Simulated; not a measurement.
**Geometry relaxation, with input and output: Si$_{20}$H$_{8}$N$_{2}$Cl$_{3}$ (part 1 of 4)**

Si$_{20}$H$_{8}$N$_{2}$Cl$_{3}$ (slab, 33 atoms in the cell), computed with DFT PBE-D3(BJ), scalar-relativistic, plane waves, PAW, PAW set soft_1, spin-polarised.

The input holds or restrains some coordinates. Forces given for the steps count only the free coordinates. It belongs to a series of runs on one base structure; here: end point A relaxed.

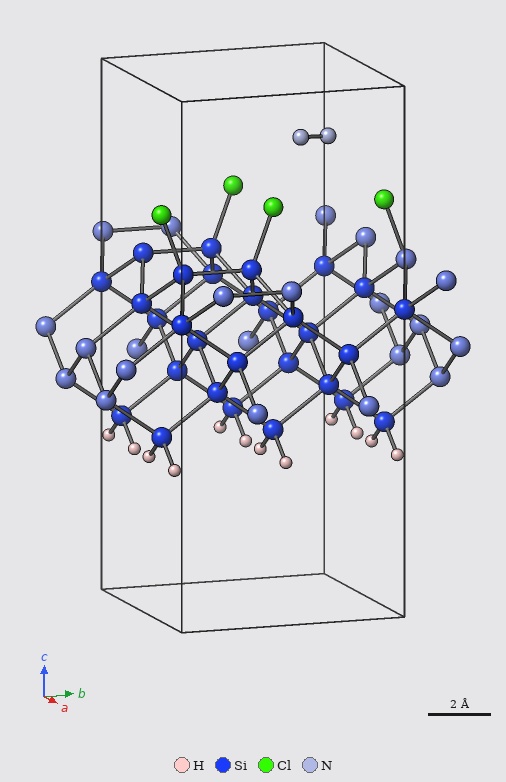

**Figure 1.** The starting structure (ball-and-stick view of the cell of the calculation, with the vacuum cut short, seen slightly off an axis; neighbours outside the cell are drawn fainter). An atom can appear more than once, as a periodic image.

## Input file
```yaml
crystal:
  lattice:
    - [7.67918, 0.0, 0.0]
    - [0.0, 7.67918, 0.0]
    - [0.0, 0.0, 20.219735]
  atoms:
    - { symbol: H, position: [0.409392, 0.0, 0.0494566] }
    - { symbol: H, position: [0.090608, 0.0, 0.0494566] }
    - { symbol: H, position: [0.909392, 0.0, 0.0494566] }
    - { symbol: H, position: [0.590608, 0.0, 0.0494566] }
    - { symbol: H, position: [0.409392, 0.5, 0.0494566] }
    - { symbol: H, position: [0.090608, 0.5, 0.0494566] }
    - { symbol: H, position: [0.909392, 0.5, 0.0494566] }
    - { symbol: H, position: [0.590608, 0.5, 0.0494566] }
    - { symbol: Si, position: [0.25, 0.0, 0.0922613] }
    - { symbol: Si, position: [0.75, 0.0, 0.0922613] }
    - { symbol: Si, position: [0.25, 0.5, 0.0922613] }
    - { symbol: Si, position: [0.75, 0.5, 0.0922613] }
    - { symbol: Si, position: [0.25, 0.25, 0.1593987] }
    - { symbol: Si, position: [0.75, 0.25, 0.1593987] }
    - { symbol: Si, position: [0.25, 0.75, 0.1593987] }
    - { symbol: Si, position: [0.75, 0.75, 0.1593987] }
    - { symbol: Si, position: [0.0, 0.25, 0.2265361] }
    - { symbol: Si, position: [0.5, 0.25, 0.2265361] }
    - { symbol: Si, position: [0.0, 0.75, 0.2265361] }
    - { symbol: Si, position: [0.5, 0.75, 0.2265361] }
    - { symbol: Si, position: [0.0, 0.0, 0.2936735] }
    - { symbol: Si, position: [0.5, 0.0, 0.2936735] }
    - { symbol: Si, position: [0.0, 0.5, 0.2936735] }
    - { symbol: Si, position: [0.5, 0.5, 0.2936735] }
    - { symbol: Si, position: [0.25, 0.0969069, 0.3558652] }
    - { symbol: Si, position: [0.75, 0.0969069, 0.3558652] }
    - { symbol: Si, position: [0.25, 0.4030931, 0.3558652] }
    - { symbol: Si, position: [0.75, 0.4030931, 0.3558652] }
    - { symbol: Cl, position: [0.75, -0.0012422, 0.4559771] }
    - { symbol: Cl, position: [0.25, 0.5012422, 0.4559771] }
    - { symbol: Cl, position: [0.75, 0.5012422, 0.4559771] }
    - { symbol: "N", position: [0.7545456, 0.7449215, 0.5667599], spin: 1.0 }
    - { symbol: "N", position: [0.8060425, 0.6042986, 0.5717056] }
magnetization:
  spin_polarized: true
basis:
  ecutwfc: 420.0
kpoints:
  mp_grid: { grid: [2, 2, 1] }
hamiltonian:
  xc: pbe
  dispersion: d3bj
  pseudopotentials: { kind: paw, paw: { folder: soft_1 } }
scf:
  occupations: { method: gaussian, width: 0.02 }
  lower_state_search: "off"
relax:
  f_tol: 0.03
  max_steps: 60
  adjacent_minimum: "off"
  constraints: [{ sites: [0, 1, 2, 3, 4, 5, 6, 7, 8, 9, 10, 11] }]
output:
  write_density: true
  write_potential: true
  elf: true
  volumetric_format: npy
```

Run on 4 threads of Arm Neoverse V1, 24 GiB of memory available, shared host.

Run as:
```bash
dft run input.yaml --threads 4 --pin off --max-ram 10240MiB --backend cpu --events-out ev --progress --plain --runs-dir out
```

## Log
```
Engine: dft, aarch64-unknown-linux-gnu
Pseudopotentials: kind: paw
Pseudopotential: H, paw, valence charge 1, recommended cutoff 420 eV (normal), [file]
Pseudopotential: Si, paw, valence charge 4, recommended cutoff 420 eV (normal), [file]
Pseudopotential: Cl, paw, valence charge 7, recommended cutoff 420 eV (normal), [file]
Pseudopotential: N, paw, valence charge 5, recommended cutoff 420 eV (normal), [file]
Functional definition: PBE
  parameter kappa = 0.804
  parameter beta = 0.06672455060314922
  exchange = pbe_x(kappa = kappa, mu = beta*pi^2/3)
  correlation = pbe_c(beta = beta)
Crystal: 33 atoms, lattice volume = 1192.354 Å³
Basis set: ecut = 420 eV, 23303 PW (Γ), exchange–correlation on 108×108×288 points (8 copies of the dense FFT grid, shifted against one another)
Bands: 93, of which v1, the nominal top of the filled ones, is band 60 counted from 1 (59 counted from 0)
Symmetry: 1 space group operations
Space group: P1 (ITA 1), of the structure as read, at distance tolerance 1.1e-4 Å
Magnetic group: BNS 1.1 (UNI 1), of the structure as read, at distance tolerance 1.1e-4 Å
k-points: 4
Non-local potential: H, projectors of the file, l = 0: 2, l = 1: 1
Non-local potential: Si, projectors of the file, l = 0: 2, l = 1: 2, l = 2: 1
Non-local potential: Cl, projectors of the file, l = 0: 2, l = 1: 2, l = 2: 1
Non-local potential: N, projectors of the file, l = 0: 2, l = 1: 2, l = 2: 1
PAW form: soft (Blöchl's): semilocal exchange-correlation on the pseudo side does not see the compensation charge
PAW one-centre angular grid: H, 110 points (default); XC on 64 Gauss nodes
PAW one-centre angular grid: Si, 110 points (default); XC on 64 Gauss nodes
PAW one-centre angular grid: Cl, 110 points (default); XC on 64 Gauss nodes
PAW one-centre angular grid: N, 110 points (default); XC on 64 Gauss nodes
Initial density: superposition of atomic densities (neutral atoms: chi_scale 0, normalization atom)
Starting moments: Σ|m| = 1 μB on 1 of 33 sites
Initial wavefunctions: pseudopotential atomic-orbital guess
Functional: x = pbe(κ = 0.804, μ = 0.2195149727645171), c = pbe(β = 0.06672455060314922)
SCF iter   1: F=—  HF=-16858.821514 eV  |F-HF|=—  |Δ(HF+E_count)|=         —  Δρ=2.21e-2 (↑2.03e-2 ↓2.21e-2)  dr2=1.79e1  dr2_m=4.01e-1  M=0.000 μB ∫|m|=0.343 μB  β_m=0.30  ethr=3.10e-3  ⟨swp⟩=9.5  Hψ=4659  notcnv=0  defer=93
preconditioner: auto → Resta (q_TF=auto, 1.858 Å⁻¹)  ε∞=2.7  [insulator: Δε(μ)=0.089 eV  Ē_g=8.572 eV  σ=0.020 eV  W_gap=1.00  n_scr=134 (ndim 8)  ℏωp=11.3 eV  f_vac=0.432  D(μ)=0.19/eV (n_scr^D=0)  ε∞_Penn≈2.7  vacuum switching on, ρ_ref=5.3e-3 e/Å³]
spin=Collinear: Resta preconditioning applied to the charge; magnetization (m = ρ↑ − ρ↓) channel mixes plain (no charge-response kernel on spin).
SCF iter   2: F=—  HF=-16856.093519 eV  |F-HF|=—  |Δ(HF+E_count)|=    2.73e0  Δρ=1.52e-2 (↑1.41e-2 ↓1.52e-2)  dr2=8.19e0  dr2_m=2.17e-1  M=0.000 μB ∫|m|=0.276 μB  β_m=0.30  ethr=3.10e-3  ⟨swp⟩=2.4  Hψ=1228  notcnv=0  defer=209
SCF iter   3: F=—  HF=-16853.886131 eV  |F-HF|=—  |Δ(HF+E_count)|=    2.21e0  Δρ=4.68e-3 (↑4.68e-3 ↓3.89e-3)  dr2=4.65e-1  dr2_m=1.17e-1  M=0.001 μB ∫|m|=0.252 μB  β_m=0.30  ethr=3.10e-3  ⟨swp⟩=3.0  Hψ=1209  notcnv=0  defer=212
SCF iter   4: F=—  HF=-16853.875937 eV  |F-HF|=—  |Δ(HF+E_count)|=   1.02e-2  Δρ=3.11e-3 (↑3.11e-3 ↓2.57e-3)  dr2=1.15e-1  dr2_m=6.68e-2  M=0.001 μB ∫|m|=0.193 μB  β_m=0.30  ethr=3.91e-4  ⟨swp⟩=2.1  Hψ=903  notcnv=0  defer=216
SCF iter   5: F=—  HF=-16853.908582 eV  |F-HF|=—  |Δ(HF+E_count)|=   3.26e-2  Δρ=1.97e-3 (↑1.97e-3 ↓1.89e-3)  dr2=1.27e-2  dr2_m=3.77e-2  M=0.003 μB ∫|m|=0.163 μB  β_m=0.30  ethr=9.64e-5  ⟨swp⟩=3.0  Hψ=993  notcnv=0  defer=216
SCF iter   6: F=—  HF=-16853.924937 eV  |F-HF|=—  |Δ(HF+E_count)|=   1.64e-2  Δρ=1.48e-3 (↑1.43e-3 ↓1.48e-3)  dr2=3.94e-3  dr2_m=2.22e-2  M=0.007 μB ∫|m|=0.142 μB  β_m=0.30  ethr=1.07e-5  ⟨swp⟩=2.5  Hψ=1329  notcnv=0  defer=216
SCF iter   7: F=—  HF=-16853.934548 eV  |F-HF|=—  |Δ(HF+E_count)|=   9.61e-3  Δρ=1.12e-3 (↑1.12e-3 ↓1.12e-3)  dr2=7.11e-4  dr2_m=1.35e-2  M=0.016 μB ∫|m|=0.129 μB  β_m=0.30  ethr=3.31e-6  ⟨swp⟩=2.0  Hψ=1097  notcnv=0  defer=216
Mixer restart at iter 7: flushing history
spin-set hold released at iteration 7 (site moments contracting): the magnetisation degrees of freedom join the quasi-Newton model from the next iteration; the mixer history was flushed
SCF iter   8: F=—  HF=-16853.938584 eV  |F-HF|=—  |Δ(HF+E_count)|=   4.04e-3  Δρ=8.97e-4 (↑8.72e-4 ↓8.97e-4)  dr2=3.49e-4  dr2_m=8.47e-3  M=0.037 μB ∫|m|=0.133 μB  β_m=0.60  ethr=5.98e-7  ⟨swp⟩=2.2  Hψ=892  notcnv=0  defer=216
SCF iter   9: F=—  HF=-16853.949717 eV  |F-HF|=—  |Δ(HF+E_count)|=   1.11e-2  Δρ=8.18e-4 (↑8.18e-4 ↓7.27e-4)  dr2=1.51e-3  dr2_m=6.29e-3  M=0.370 μB ∫|m|=0.401 μB  β_m=0.82  ethr=2.93e-7  ⟨swp⟩=3.5  Hψ=1457  notcnv=0  defer=216
SCF iter  10: F=—  HF=-16853.962785 eV  |F-HF|=—  |Δ(HF+E_count)|=   1.31e-2  Δρ=8.70e-4 (↑8.70e-4 ↓8.37e-4)  dr2=9.01e-4  dr2_m=7.85e-3  M=0.499 μB ∫|m|=0.524 μB  β_m=0.91  ethr=2.93e-7  ⟨swp⟩=3.5  Hψ=1500  notcnv=0  defer=216
SCF iter  11: F=—  HF=-16853.970660 eV  |F-HF|=—  |Δ(HF+E_count)|=   7.88e-3  Δρ=8.33e-4 (↑8.33e-4 ↓7.33e-4)  dr2=4.27e-3  dr2_m=5.91e-3  M=0.500 μB ∫|m|=0.529 μB  β_m=0.25  ethr=2.93e-7  ⟨swp⟩=3.1  Hψ=1299  notcnv=0  defer=216
SCF iter  12: F=—  HF=-16853.981754 eV  |F-HF|=—  |Δ(HF+E_count)|=   1.11e-2  Δρ=5.23e-4 (↑5.23e-4 ↓5.14e-4)  dr2=1.90e-4  dr2_m=2.92e-3  M=0.500 μB ∫|m|=0.547 μB  β_m=0.23  ethr=2.93e-7  ⟨swp⟩=3.5  Hψ=1420  notcnv=0  defer=216
SCF iter  13: F=—  HF=-16854.004766 eV  |F-HF|=—  |Δ(HF+E_count)|=   2.30e-2  Δρ=1.17e-3 (↑1.17e-3 ↓1.09e-3)  dr2=2.60e-3  dr2_m=1.36e-2  M=0.982 μB ∫|m|=1.021 μB  β_m=0.13  ethr=1.60e-7  ⟨swp⟩=4.5  Hψ=1863  notcnv=0  defer=216  recentre
SCF iter  14: F=—  HF=-16853.992110 eV  |F-HF|=—  |Δ(HF+E_count)|=   1.27e-2  Δρ=6.43e-4 (↑6.43e-4 ↓6.19e-4)  dr2=5.61e-4  dr2_m=4.27e-3  M=0.690 μB ∫|m|=0.733 μB  β_m=0.15  ethr=1.60e-7  ⟨swp⟩=3.5  Hψ=1553  notcnv=0  defer=216
SCF iter  15: F=—  HF=-16854.052944 eV  |F-HF|=—  |Δ(HF+E_count)|=   6.08e-2  Δρ=4.13e-4 (↑4.13e-4 ↓4.08e-4)  dr2=2.46e-3  dr2_m=1.47e-3  M=1.000 μB ∫|m|=1.079 μB  β_m=0.45  ethr=1.60e-7  ⟨swp⟩=5.9  Hψ=2281  notcnv=0  defer=216
SCF iter  16: F=—  HF=-16854.043083 eV  |F-HF|=—  |Δ(HF+E_count)|=   9.86e-3  Δρ=6.69e-4 (↑6.69e-4 ↓6.01e-4)  dr2=1.82e-3  dr2_m=4.14e-3  M=1.000 μB ∫|m|=1.058 μB  β_m=0.73  ethr=1.60e-7  ⟨swp⟩=3.6  Hψ=1606  notcnv=0  defer=217
SCF iter  17: F=—  HF=-16854.030950 eV  |F-HF|=—  |Δ(HF+E_count)|=   1.21e-2  Δρ=8.88e-4 (↑8.88e-4 ↓8.01e-4)  dr2=2.11e-3  dr2_m=7.53e-3  M=1.000 μB ∫|m|=1.045 μB  β_m=0.86  ethr=1.60e-7  ⟨swp⟩=3.8  Hψ=1394  notcnv=0  defer=217
SCF iter  18: F=—  HF=-16854.013593 eV  |F-HF|=—  |Δ(HF+E_count)|=   1.74e-2  Δρ=1.13e-3 (↑1.13e-3 ↓1.02e-3)  dr2=2.76e-3  dr2_m=1.24e-2  M=0.999 μB ∫|m|=1.034 μB  β_m=0.76  ethr=1.60e-7  ⟨swp⟩=3.6  Hψ=1450  notcnv=0  defer=217
SCF iter  19: F=—  HF=-16854.020235 eV  |F-HF|=—  |Δ(HF+E_count)|=   6.64e-3  Δρ=1.04e-3 (↑1.04e-3 ↓9.52e-4)  dr2=2.39e-3  dr2_m=1.05e-2  M=1.000 μB ∫|m|=1.038 μB  β_m=0.88  ethr=1.60e-7  ⟨swp⟩=3.0  Hψ=1165  notcnv=0  defer=220
SCF iter  20: F=—  HF=-16854.020710 eV  |F-HF|=—  |Δ(HF+E_count)|=   4.75e-4  Δρ=1.04e-3 (↑1.04e-3 ↓9.45e-4)  dr2=2.51e-3  dr2_m=1.04e-2  M=1.000 μB ∫|m|=1.038 μB  β_m=0.63  ethr=1.60e-7  ⟨swp⟩=2.0  Hψ=997  notcnv=0  defer=220
SCF iter  21: F=—  HF=-16854.029034 eV  |F-HF|=—  |Δ(HF+E_count)|=   8.32e-3  Δρ=9.06e-4 (↑9.06e-4 ↓8.28e-4)  dr2=1.73e-3  dr2_m=8.00e-3  M=1.000 μB ∫|m|=1.048 μB  β_m=0.14  ethr=1.60e-7  ⟨swp⟩=3.2  Hψ=1315  notcnv=0  defer=220
SCF iter  22: F=—  HF=-16854.036162 eV  |F-HF|=—  |Δ(HF+E_count)|=   7.13e-3  Δρ=7.78e-4 (↑7.78e-4 ↓7.16e-4)  dr2=1.23e-3  dr2_m=5.91e-3  M=1.000 μB ∫|m|=1.053 μB  β_m=0.19  ethr=1.60e-7  ⟨swp⟩=3.1  Hψ=1275  notcnv=0  defer=220
SCF iter  23: F=—  HF=-16854.048025 eV  |F-HF|=—  |Δ(HF+E_count)|=   1.19e-2  Δρ=5.14e-4 (↑5.14e-4 ↓4.88e-4)  dr2=5.39e-4  dr2_m=2.65e-3  M=1.000 μB ∫|m|=1.068 μB  β_m=0.73  ethr=1.60e-7  ⟨swp⟩=3.6  Hψ=1450  notcnv=0  defer=220
SCF iter  24: F=—  HF=-16854.057530 eV  |F-HF|=—  |Δ(HF+E_count)|=   9.51e-3  Δρ=6.30e-5 (↑2.96e-5 ↓6.30e-5)  dr2=1.20e-4  dr2_m=1.81e-5  M=1.000 μB ∫|m|=1.096 μB  β_m=0.72  ethr=1.60e-7  ⟨swp⟩=4.4  Hψ=2002  notcnv=0  defer=218
[...]
  greatest PAW one-centre occupation: 0.910 electrons in one spin orbital (limit 2), on the Cl atom at site 30 (counted from 0), in its partial waves of l = 0
relax step   1: F+E_penalty+E_count = -16854.05754466 eV  Δ(F+E_penalty+E_count) = +0.000e0 eV  max|allowed force component| = 5.871e0 eV/Å  Δτ_max = 0.0000 Å  (27 SCF iters, dr2 threshold 2.25e-5 eV, accepted)
Initial density: handed on by an earlier stage of this run
Starting moments: Σ|m| = 1 μB on 1 of 33 sites; this step starts from the density that it was given
Initial wavefunctions: those handed on with the density
preconditioner: auto → Resta (q_TF=auto, 1.858 Å⁻¹)  ε∞=2.7  [insulator: Δε(μ)=0.479 eV  Ē_g=8.966 eV  σ=0.020 eV  W_gap=1.00  n_scr=134 (ndim 8)  ℏωp=11.6 eV  f_vac=0.462  D(μ)=0.00/eV (n_scr^D=0)  ε∞_Penn≈2.7  vacuum switching on, ρ_ref=5.8e-3 e/Å³]
spin=Collinear: Resta preconditioning applied to the charge; magnetization (m = ρ↑ − ρ↓) channel mixes plain (no charge-response kernel on spin).
  greatest PAW one-centre occupation: 0.908 electrons in one spin orbital (limit 2), on the Cl atom at site 30 (counted from 0), in its partial waves of l = 0
relax step   2: F+E_penalty+E_count = -16854.96592492 eV  Δ(F+E_penalty+E_count) = -9.084e-1 eV  max|allowed force component| = 5.446e-1 eV/Å  Δτ_max = 0.1950 Å  (8 SCF iters, dr2 threshold 1.00e-4 eV, accepted)
preconditioner: auto → Resta (q_TF=auto, 1.858 Å⁻¹)  ε∞=2.7  [insulator: Δε(μ)=0.491 eV  Ē_g=9.007 eV  σ=0.020 eV  W_gap=1.00  n_scr=134 (ndim 8)  ℏωp=11.6 eV  f_vac=0.464  D(μ)=0.00/eV (n_scr^D=0)  ε∞_Penn≈2.7  vacuum switching on, ρ_ref=5.9e-3 e/Å³]
spin=Collinear: Resta preconditioning applied to the charge; magnetization (m = ρ↑ − ρ↓) channel mixes plain (no charge-response kernel on spin).
  greatest PAW one-centre occupation: 0.907 electrons in one spin orbital (limit 2), on the Cl atom at site 30 (counted from 0), in its partial waves of l = 0
relax step   3: F+E_penalty+E_count = -16855.06248715 eV  Δ(F+E_penalty+E_count) = -9.656e-2 eV  max|allowed force component| = 9.595e-1 eV/Å  Δτ_max = 0.2000 Å  (9 SCF iters, dr2 threshold 1.85e-5 eV, accepted)
preconditioner: auto → Resta (q_TF=auto, 1.858 Å⁻¹)  ε∞=2.7  [insulator: Δε(μ)=0.465 eV  Ē_g=9.023 eV  σ=0.020 eV  W_gap=1.00  n_scr=134 (ndim 8)  ℏωp=11.6 eV  f_vac=0.462  D(μ)=0.00/eV (n_scr^D=0)  ε∞_Penn≈2.7  vacuum switching on, ρ_ref=5.9e-3 e/Å³]
spin=Collinear: Resta preconditioning applied to the charge; magnetization (m = ρ↑ − ρ↓) channel mixes plain (no charge-response kernel on spin).
  greatest PAW one-centre occupation: 0.906 electrons in one spin orbital (limit 2), on the Cl atom at site 30 (counted from 0), in its partial waves of l = 0
relax step   4: F+E_penalty+E_count = -16855.09578945 eV  Δ(F+E_penalty+E_count) = -3.330e-2 eV  max|allowed force component| = 2.817e-1 eV/Å  Δτ_max = 0.2000 Å  (8 SCF iters, dr2 threshold 5.75e-5 eV, accepted)
preconditioner: auto → Resta (q_TF=auto, 1.858 Å⁻¹)  ε∞=2.7  [insulator: Δε(μ)=0.465 eV  Ē_g=9.018 eV  σ=0.020 eV  W_gap=1.00  n_scr=134 (ndim 8)  ℏωp=11.6 eV  f_vac=0.461  D(μ)=0.00/eV (n_scr^D=0)  ε∞_Penn≈2.7  vacuum switching on, ρ_ref=5.9e-3 e/Å³]
spin=Collinear: Resta preconditioning applied to the charge; magnetization (m = ρ↑ − ρ↓) channel mixes plain (no charge-response kernel on spin).
```

The PBE-D3(BJ) relaxation behind this (33 atoms in its input) took 8.3 min on 4 threads of Arm Neoverse V1. The machine was shared with other jobs. The program was a development build.
